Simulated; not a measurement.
# CH6OSSi2: molecular dynamics

Aim: follow the molecule's vibrations and see whether its bonds hold. The start is relaxed first. Runs: 400 steps of 1 fs under a Nosé-Hoover thermostat at 300 K; 400 steps of 0.5 fs under a Langevin thermostat at 700 K. SMILES of the start: O=C([SiH3])S[SiH3].

Method: RKS B3LYP/STO-3G.

**1. The starting structure**

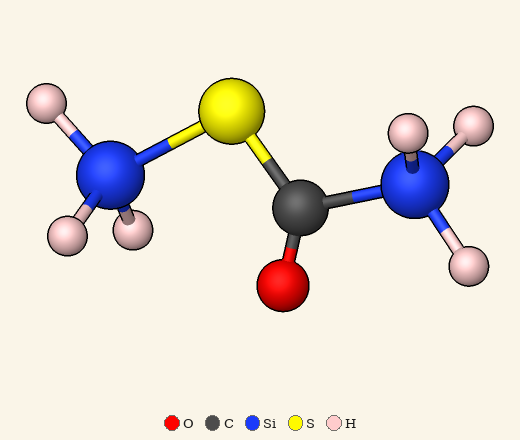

Start, viewed from a chosen angle; oxygen red, carbon dark grey, silicon blue, sulfur yellow, hydrogen pink.

As a file:

```xyz
11

O    -0.8211   -0.0880    1.2055
C     0.1005   -0.3249    0.5068
Si    1.3646   -1.4797    1.2235
S     0.4498    0.2973   -1.1145
Si   -1.3267    1.5170   -1.4860
H     2.7377   -0.8164    1.3145
H     1.5894   -2.7101    0.4157
H     1.0983   -1.9166    2.6105
H    -2.5627    0.7238   -1.3781
H    -1.1965    2.0998   -2.8081
H    -1.3679    2.6406   -0.4693
```

**2. Preparing the start**

input.yaml reads:

```yaml
crystal:
  periodic: [false, false, false]
  atoms:
    - { symbol: O, position_ang: [-0.8211, -0.088, 1.2055] }
    - { symbol: C, position_ang: [0.1005, -0.3249, 0.5068] }
    - { symbol: Si, position_ang: [1.3646, -1.4797, 1.2235] }
    - { symbol: S, position_ang: [0.4498, 0.2973, -1.1145] }
    - { symbol: Si, position_ang: [-1.3267, 1.517, -1.486] }
    - { symbol: H, position_ang: [2.7377, -0.8164, 1.3145] }
    - { symbol: H, position_ang: [1.5894, -2.7101, 0.4157] }
    - { symbol: H, position_ang: [1.0983, -1.9166, 2.6105] }
    - { symbol: H, position_ang: [-2.5627, 0.7238, -1.3781] }
    - { symbol: H, position_ang: [-1.1965, 2.0998, -2.8081] }
    - { symbol: H, position_ang: [-1.3679, 2.6406, -0.4693] }
basis:
  gaussian: { orbitals: STO-3G }
hamiltonian:
  xc: b3lyp
relax:
  f_tol: 0.02
  max_steps: 40
scf:
  lower_state_search: "off"
output:
  orbitals: {}
```

Run with:

```
$ dft run input.yaml --threads 1 --pin off --max-ram 2048MiB --backend cpu --events-out ev --progress --plain --runs-dir out
```

The log of the run, cut to the lines that bear on the results:

```text
Warning: RAYON_NUM_THREADS=1 ignored (pool sized by the plan → 1); use --threads N
[...]
Functional definition: B3LYP
[...]
570 factors; integrals over basis functions are off by at most 1.3e-5 eV
[...]
mean field -29428.33533911 eV, -1081.4713764701 hartree, gradient 5.1e-6 eV, S^2 0.000000; 0 other end points of the search recorded, 0 dependent functions left out
[...]
reference -29428.33554456 eV, -1081.4713840204 hartree; 32, 32 occupied and 11, 11 virtual orbitals, 570 factors
relax step   1: F+E_penalty+E_count = -29428.33533911 eV  Δ(F+E_penalty+E_count) = +0.000e0 eV  max|allowed force component| = 7.254e0 eV/Å  Δτ_max = 0.0000 Å  (13 SCF iters, accepted)
[...]
relax step   6: F+E_penalty+E_count = -29429.11458197 eV  Δ(F+E_penalty+E_count) = -9.310e-4 eV  max|allowed force component| = 4.476e-2 eV/Å  Δτ_max = 0.0181 Å  (20 SCF iters, accepted)
[...]
relax step   7: F+E_penalty+E_count = -29429.11477528 eV  Δ(F+E_penalty+E_count) = -1.933e-4 eV  max|allowed force component| = 1.550e-2 eV/Å  Δτ_max = 0.0057 Å  (13 SCF iters, accepted)
Total energy: -29429.11497972 eV, -1081.5000277341 hartree
Atom 0 at    -0.947265     0.044803     1.112389 Å, force    -0.005284     0.002329    -0.002483 eV/Å
Atom 1 at     0.102420    -0.312442     0.519408 Å, force     0.015504     0.002255    -0.013863 eV/Å
Atom 2 at     1.435582    -1.492462     1.238614 Å, force    -0.001090    -0.004094     0.007123 eV/Å
Atom 3 at     0.477088     0.282691    -1.160396 Å, force    -0.008112    -0.004376     0.009613 eV/Å
Atom 4 at    -1.286193     1.483858    -1.414756 Å, force    -0.006106     0.003758     0.003963 eV/Å
Atom 5 at     2.709277    -0.810844     1.276538 Å, force     0.003347     0.000143     0.001194 eV/Å
Atom 6 at     1.550632    -2.657049     0.390707 Å, force     0.002391    -0.003707     0.000273 eV/Å
Atom 7 at     1.059852    -1.897268     2.572891 Å, force    -0.002294     0.002975    -0.002334 eV/Å
Atom 8 at    -2.490848     0.688323    -1.335981 Å, force     0.002203     0.000773    -0.002457 eV/Å
Atom 9 at    -1.194052     2.060815    -2.735999 Å, force    -0.001740     0.001597     0.000888 eV/Å
Atom 10 at    -1.351093     2.552373    -0.442916 Å, force     0.001181    -0.001652    -0.001916 eV/Å
Dipole moment:     0.135419    -0.030656    -0.110129 e Å
Checks for a lower state left out: stability, starts, cluster_reference, orbital_swaps, neighbouring_geometries, increment
```

It took 9.4 s on 1 thread of Intel Xeon 6975P-C (Granite Rapids), shared host; peak memory 0.16 GiB.

Step by step:

```csv
step,energy from step 1 (eV),largest force component (eV/Å)
1,0.0000,7.2544
2,-0.7134,0.6222
3x,-0.6834,1.3818
4,-0.7675,0.2766
5,-0.7783,0.1236
6,-0.7792,0.0448
7,-0.7794,0.0155
```

Step 1 is the start. 1 step was tried and not accepted (marked x).

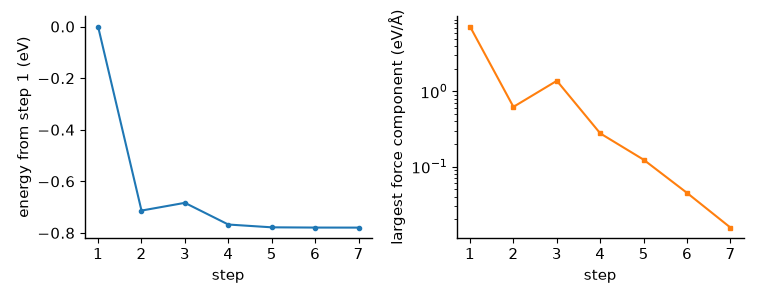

Energy and largest force along the relaxation.

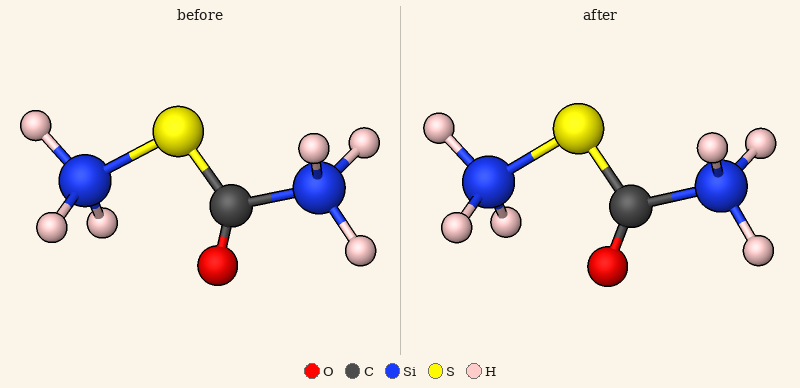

Before and after, at one scale.

After: Bond lengths: O1–C2 1.257 Å, C2–Si3 1.920 Å, C2–S4 1.821 Å, S4–Si5 2.149 Å, Si3–H6 1.445 Å, Si3–H7 1.445 Å, Si3–H8 1.444 Å, Si5–H9 1.446 Å, Si5–H10 1.445 Å, Si5–H11 1.446 Å. Angles (14 of 16 angles, heavy atoms first): O1–C2–Si3 125.3°, O1–C2–S4 120.9°, Si3–C2–S4 113.8°, C2–S4–Si5 97.1°, C2–Si3–H6 109.4°, C2–Si3–H7 109.3°, C2–Si3–H8 109.7°, S4–Si5–H9 111.7°, S4–Si5–H10 106.2°, S4–Si5–H11 111.7°, H6–Si3–H7 109.0°, H6–Si3–H8 109.7°, H7–Si3–H8 109.7°, H9–Si5–H10 108.8°.

**3. Run 1**

400 steps of 1 fs under a Nosé-Hoover thermostat at 300 K, from the relaxed start.

input.yaml reads:

```yaml
crystal:
  periodic: [false, false, false]
  atoms:
    - { symbol: O, position_ang: [-0.947265, 0.044803, 1.112389] }
    - { symbol: C, position_ang: [0.10242, -0.312442, 0.519408] }
    - { symbol: Si, position_ang: [1.435582, -1.492462, 1.238614] }
    - { symbol: S, position_ang: [0.477088, 0.282691, -1.160396] }
    - { symbol: Si, position_ang: [-1.286193, 1.483858, -1.414756] }
    - { symbol: H, position_ang: [2.709277, -0.810844, 1.276538] }
    - { symbol: H, position_ang: [1.550632, -2.657049, 0.390707] }
    - { symbol: H, position_ang: [1.059852, -1.897268, 2.572891] }
    - { symbol: H, position_ang: [-2.490848, 0.688323, -1.335981] }
    - { symbol: H, position_ang: [-1.194052, 2.060815, -2.735999] }
    - { symbol: H, position_ang: [-1.351093, 2.552373, -0.442916] }
basis:
  gaussian: { orbitals: STO-3G }
hamiltonian:
  xc: b3lyp
md:
  timestep: 1.0
  n_steps: 400
  ensemble: nvt_nose_hoover
  temperature: 300.0
  initial_velocities: maxwell_boltzmann
  seed: 696031
  nose_hoover: { tau: 20.0, chain_length: 5 }
scf:
  lower_state_search: "off"
```

Run with:

```
$ dft run input.yaml --threads 1 --pin off --max-ram 2048MiB --backend cpu --events-out ev --progress --plain --runs-dir out
```

The log of the run, cut to the lines that bear on the results:

```text
Warning: RAYON_NUM_THREADS=1 ignored (pool sized by the plan → 1); use --threads N
[...]
[... 1 set-up line as earlier in the session ...]
[...]
578 factors; integrals over basis functions are off by at most 1.5e-5 eV
[...]
mean field -29429.11478005 eV, -1081.5000203964 hartree, gradient 6.5e-6 eV, S^2 0.000000; 0 other end points of the search recorded, 0 dependent functions left out
[...]
reference -29429.11498546 eV, -1081.5000279451 hartree; 32, 32 occupied and 11, 11 virtual orbitals, 578 factors
md step     0: t =     0.00 fs  T =   300.0 K  F+E_penalty+E_count = -29429.11478005 eV  E_kin = 0.349002 eV  conserved = -29428.76577805 eV  (13 SCF iters)
[...]
md step    20: t =    20.00 fs  T =   216.6 K  F+E_penalty+E_count = -29428.92655465 eV  E_kin = 0.251935 eV  conserved = -29428.76023996 eV  (20 SCF iters)
[...]
md step    40: t =    40.00 fs  T =   166.9 K  F+E_penalty+E_count = -29428.73091208 eV  E_kin = 0.194187 eV  conserved = -29428.75269185 eV  (19 SCF iters)
[...]
md step    60: t =    60.00 fs  T =   214.4 K  F+E_penalty+E_count = -29428.70050429 eV  E_kin = 0.249449 eV  conserved = -29428.75804532 eV  (20 SCF iters)
[...]
md step    78: t =    78.00 fs  T =   244.2 K  F+E_penalty+E_count = -29428.61116065 eV  E_kin = 0.284134 eV  conserved = -29428.75419773 eV  (21 SCF iters)
md step    79: t =    79.00 fs  T =   316.6 K  F+E_penalty+E_count = -29428.69763054 eV  E_kin = 0.368324 eV  conserved = -29428.76051808 eV  (21 SCF iters)
```

**4. More of the same log: dynamics from the start**

The log, continued, cut to the lines that bear on the results:

```text
md step    80: t =    80.00 fs  T =   339.5 K  F+E_penalty+E_count = -29428.72083404 eV  E_kin = 0.394939 eV  conserved = -29428.76179085 eV  (21 SCF iters)
[...]
md step   106: t =   106.00 fs  T =   283.9 K  F+E_penalty+E_count = -29428.61332619 eV  E_kin = 0.330281 eV  conserved = -29428.75531838 eV  (21 SCF iters)
[...]
md step   132: t =   132.00 fs  T =   161.8 K  F+E_penalty+E_count = -29428.54046504 eV  E_kin = 0.188224 eV  conserved = -29428.74990555 eV  (20 SCF iters)
[...]
md step   158: t =   158.00 fs  T =   268.0 K  F+E_penalty+E_count = -29428.81723571 eV  E_kin = 0.311727 eV  conserved = -29428.75815879 eV  (20 SCF iters)
[...]
md step   183: t =   183.00 fs  T =   183.0 K  F+E_penalty+E_count = -29428.82692001 eV  E_kin = 0.212922 eV  conserved = -29428.76106179 eV  (21 SCF iters)
md step   184: t =   184.00 fs  T =   203.2 K  F+E_penalty+E_count = -29428.85455658 eV  E_kin = 0.236375 eV  conserved = -29428.76350502 eV  (21 SCF iters)
```

**5. The output, continued: dynamics from the start**

Output, continued, cut to the lines that bear on the results:

```text
md step   185: t =   185.00 fs  T =   181.6 K  F+E_penalty+E_count = -29428.82970674 eV  E_kin = 0.211320 eV  conserved = -29428.76221707 eV  (21 SCF iters)
[...]
md step   206: t =   206.00 fs  T =   234.9 K  F+E_penalty+E_count = -29428.76773980 eV  E_kin = 0.273242 eV  conserved = -29428.75444343 eV  (20 SCF iters)
[...]
md step   227: t =   227.00 fs  T =   559.8 K  F+E_penalty+E_count = -29428.95994460 eV  E_kin = 0.651227 eV  conserved = -29428.76175920 eV  (20 SCF iters)
[...]
md step   248: t =   248.00 fs  T =   351.5 K  F+E_penalty+E_count = -29428.84821109 eV  E_kin = 0.408899 eV  conserved = -29428.75489234 eV  (20 SCF iters)
[...]
md step   399: t =   399.00 fs  T =   229.8 K  F+E_penalty+E_count = -29428.73733421 eV  E_kin = 0.267333 eV  conserved = -29428.75883819 eV  (21 SCF iters)
[...]
Atom 2 at     1.322489    -1.604586     1.212973 Å, force    -0.911940    -1.927757    -0.151924 eV/Å
Atom 3 at     0.536210     0.459686    -1.132942 Å, force     0.625768    -0.869935    -0.191264 eV/Å
Atom 4 at    -1.373076     1.342730    -1.490714 Å, force    -0.823323     0.035104     1.062102 eV/Å
Atom 5 at     2.027392    -1.108337     2.308348 Å, force     0.990939     0.531294     0.996797 eV/Å
Atom 6 at     2.146979    -2.077553     0.151322 Å, force     0.516928    -0.251985    -0.187671 eV/Å
Atom 7 at     0.470029    -2.713224     1.737383 Å, force     0.565177     0.847005    -0.560836 eV/Å
Atom 8 at    -2.500576     0.433125    -1.144127 Å, force     0.775550     0.570479    -0.400853 eV/Å
Atom 9 at    -1.517316     1.908563    -2.808935 Å, force     0.171808    -0.366544    -0.253395 eV/Å
Atom 10 at    -1.402199     2.478123    -0.607612 Å, force    -0.375918     0.185527     0.154903 eV/Å
Dipole moment:     0.110713    -0.143412    -0.147260 e Å
Checks for a lower state left out: stability, starts, cluster_reference, orbital_swaps, neighbouring_geometries, increment
```

It took 7.2 min on 1 thread of Intel Xeon 6975P-C (Granite Rapids), shared host; peak memory 0.12 GiB.

**6. What the atoms did**

The trajectory, every 29 steps (energies from step 0):

```csv
time (fs),T (K),potential energy change (meV/atom),conserved energy change (meV/atom)
0.0,300,0.0,0.00
29.0,220,23.9,0.59
58.0,138,45.8,1.30
87.0,455,26.9,0.54
116.0,353,36.6,0.45
145.0,191,42.0,1.12
174.0,221,25.0,0.73
203.0,294,21.6,0.34
232.0,369,32.9,0.76
261.0,174,32.8,0.88
290.0,246,25.9,0.57
319.0,426,19.3,0.37
348.0,362,44.2,1.05
377.0,266,50.8,1.04
400.0,233,33.6,0.68
```

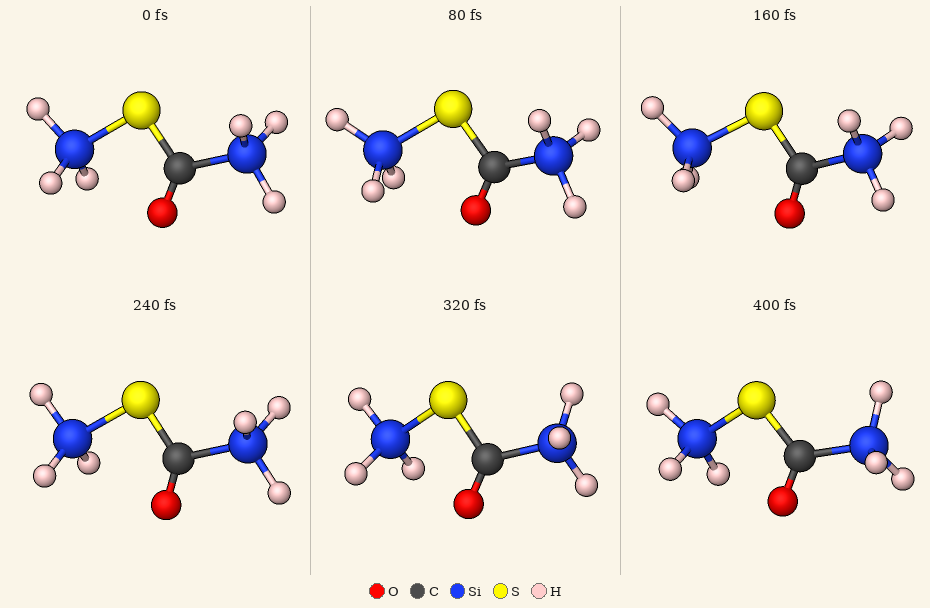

The system at six times, viewed from a chosen angle. Sticks join atoms within a bonding distance in each frame.

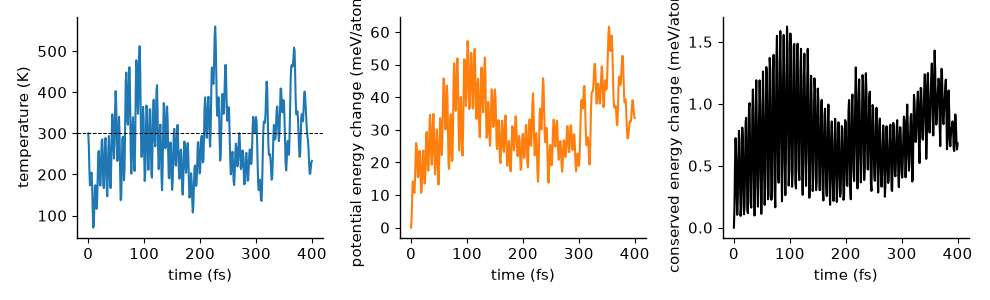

Traces against time; each panel has its own scale. The dashed line is the set temperature.

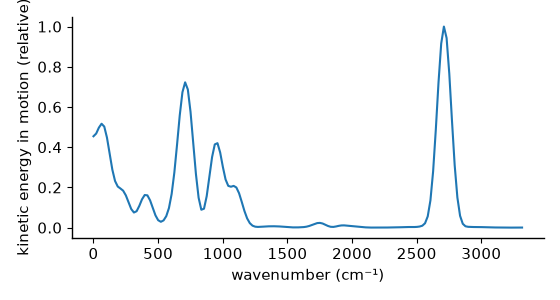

Power spectrum of the mass-weighted velocities; a run of 400 fs resolves no finer than about 170 cm⁻¹.

Maxima of the velocity power spectrum (cm⁻¹, relative height; resolution about 170 cm⁻¹): 710 (72), 960 (42), 2710 (100).

**7. Snapshots as a file**

Extended XYZ, with forces in eV/Å:

```xyz
11
time_fs=50.0 T=372 dE=0.1888
O    -1.038   -0.029    1.032   -0.110    0.032    0.131
C     0.038   -0.380    0.495    0.378    0.237   -1.283
Si    1.450   -1.384    1.233    1.022   -0.017   -0.316
S     0.456    0.188   -1.213   -0.526   -0.095    0.752
Si   -1.210    1.526   -1.306   -0.716   -0.327   -1.211
H     2.692   -0.601    1.107   -0.597   -0.366    0.149
H     1.656   -2.674    0.604   -0.154    0.173   -0.086
H     1.083   -1.580    2.577    0.035   -0.226    1.111
H    -2.550    0.934   -1.350    0.555   -0.079    0.134
H    -1.029    2.136   -2.611   -0.054    0.232    0.267
H    -1.206    2.500   -0.266    0.168    0.438    0.351
11
time_fs=100.0 T=250 dE=0.5487
O    -1.055   -0.196    0.964    0.712    0.295   -0.319
C     0.063   -0.380    0.396    0.330   -1.605    1.666
Si    1.540   -1.380    1.375    0.686    1.648   -2.381
S     0.346    0.134   -1.293   -0.188    0.447    0.027
Si   -1.201    1.654   -1.299   -0.178   -0.759   -2.021
H     2.842   -0.636    1.339   -1.074   -0.618   -0.282
H     1.742   -2.737    0.912   -0.094    0.072   -0.101
H     1.183   -1.379    2.703   -0.697   -0.202    1.961
H    -2.620    1.242   -1.516    1.100    0.145    0.194
H    -0.688    2.377   -2.456   -0.630    0.038    0.067
H    -1.094    2.560   -0.236    0.034    0.539    1.190
11
time_fs=150.0 T=162 dE=0.4666
O    -1.067   -0.250    1.092    1.393   -0.088   -0.910
C     0.038   -0.470    0.497   -1.623    0.916   -1.321
Si    1.496   -1.321    1.284    1.917    0.359   -0.923
S     0.366    0.143   -1.267   -0.578   -0.381    1.515
Si   -1.154    1.647   -1.337   -0.916   -0.573   -1.932
H     2.736   -0.498    1.130   -0.989   -0.701    0.064
H     1.727   -2.677    0.851   -0.023   -0.034   -0.242
H     1.082   -1.334    2.595   -0.184   -0.195    2.143
H    -2.582    1.238   -1.515    1.168    0.013    0.079
H    -0.735    2.399   -2.520   -0.357   -0.087    0.332
H    -1.130    2.511   -0.241    0.191    0.771    1.195
11
time_fs=200.0 T=204 dE=0.3162
O    -1.109   -0.119    1.069    0.223    0.104   -0.293
C    -0.023   -0.373    0.487    1.028   -1.136    1.466
Si    1.523   -1.389    1.232    0.266    1.284   -1.805
S     0.418    0.175   -1.143   -0.498    0.503   -0.731
Si   -1.195    1.589   -1.384   -0.838   -1.252   -1.898
H     2.756   -0.585    1.029   -0.872   -0.399    0.276
H     1.734   -2.598    0.481   -0.158   -0.192   -0.095
H     1.364   -1.710    2.579   -0.198   -0.267    1.425
H    -2.590    1.058   -1.538    1.230    0.206    0.257
H    -0.849    2.221   -2.651   -0.171    0.106    0.355
H    -1.152    2.497   -0.328   -0.012    1.041    1.043
11
time_fs=250.0 T=347 dE=0.2452
O    -0.900    0.034    1.171    0.598   -0.348   -0.180
C     0.153   -0.326    0.571   -0.997    1.250   -0.943
Si    1.426   -1.562    1.244    0.708    0.581    0.095
S     0.497    0.368   -1.143   -0.306   -0.462    0.628
Si   -1.337    1.475   -1.491   -0.336   -1.496   -0.603
H     2.671   -0.891    1.642   -0.406   -0.272   -0.424
H     1.616   -2.589    0.263    0.266   -0.180   -0.197
H     0.872   -2.123    2.419   -0.342   -0.409    0.637
H    -2.590    0.639   -1.401    1.209    0.753   -0.222
H    -1.190    2.145   -2.775   -0.130   -0.457    0.054
H    -1.408    2.524   -0.577   -0.264    1.041    1.154
11
time_fs=300.0 T=340 dE=0.2081
O    -0.815    0.179    1.215   -0.642    0.221   -0.027
C     0.152   -0.233    0.537    0.384   -0.167    0.436
Si    1.328   -1.600    1.177    0.124   -0.051    0.047
S     0.573    0.449   -1.095   -0.275   -0.228   -0.477
Si   -1.355    1.332   -1.479   -0.934   -1.252    0.080
H     2.514   -0.995    1.730    0.029    0.033    0.183
H     1.731   -2.377    0.051    0.150   -0.364   -0.343
H     0.675   -2.466    2.144    0.063    0.258   -0.084
H    -2.499    0.403   -1.173    1.131    0.650   -0.405
H    -1.472    1.803   -2.845    0.188   -0.107    0.087
H    -1.489    2.414   -0.590   -0.219    1.008    0.503
11
time_fs=350.0 T=375 dE=0.4741
O    -0.835    0.319    1.122   -1.261    0.043    1.458
C     0.179   -0.156    0.590    0.707   -0.581   -0.287
Si    1.318   -1.628    1.125   -1.118   -0.432    0.057
S     0.595    0.453   -1.043    0.340   -0.198   -1.526
Si   -1.369    1.262   -1.446   -0.752   -1.520    0.453
H     2.440   -1.215    1.880    0.504    0.299    0.734
H     1.839   -2.063   -0.122    0.225   -0.481   -0.498
H     0.580   -2.740    1.776    0.439    0.825   -0.309
H    -2.483    0.304   -1.082    1.199    0.902   -0.346
H    -1.549    1.603   -2.840    0.264    0.124    0.039
H    -1.401    2.383   -0.590   -0.547    1.019    0.227
11
time_fs=400.0 T=233 dE=0.3694
O    -0.747    0.154    1.221   -0.309    0.099    0.084
C     0.234   -0.253    0.547   -1.226    1.148   -0.552
Si    1.323   -1.605    1.213   -0.912   -1.928   -0.152
S     0.536    0.460   -1.133    0.626   -0.870   -0.191
Si   -1.373    1.343   -1.491   -0.823    0.035    1.062
H     2.027   -1.108    2.308    0.991    0.531    0.997
H     2.147   -2.078    0.151    0.517   -0.252   -0.188
H     0.470   -2.713    1.737    0.565    0.847   -0.561
H    -2.501    0.433   -1.144    0.776    0.571   -0.401
H    -1.517    1.909   -2.809    0.172   -0.366   -0.253
H    -1.402    2.478   -0.608   -0.376    0.185    0.155
```

Reading of run 1. Against a set 300 K the second half averages 307 K with a spread of 85 K. The conserved energy strays from its start by at most 1.62 meV/atom, 5.4 % of the mean kinetic energy, which is poor: the step of 1 fs is too long for the fastest motion. The bonds all hold.

(Continued in part 2 of 2.)
